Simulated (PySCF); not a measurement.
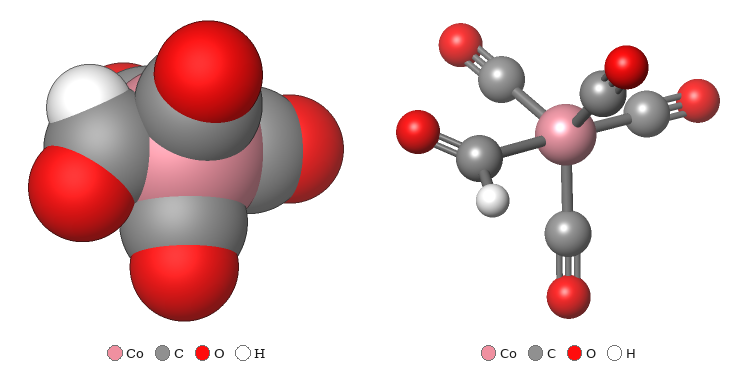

The same structure drawn twice, from different directions.

Charge 0, singlet. The computed structure is the end point of a PBE0-D3(BJ)/def2-SVP optimisation. No frequency run is at hand to confirm it as a minimum.

Question: What is the molecular formula?

Answer: C5HCoO5, 12 atoms: 5 carbon, 1 hydrogen, 1 cobalt and 5 oxygen.

Question: Count the bonded pairs by element.

Answer: 5 C–O, 5 C–Co, 1 C–H.

Question: Write the SMILES.

Answer: O=[CH][Co](<-[C-]#[O+])(<-[C-]#[O+])(<-[C-]#[O+])<-[C-]#[O+]

The PBE0-D3(BJ)/def2-SVP geometry optimisation behind this (12 atoms in its input) took 7.6 min (wall time) on one thread of Arm Neoverse V1, with a peak memory of 0.76 GiB. The host was shared, so the time is rough.
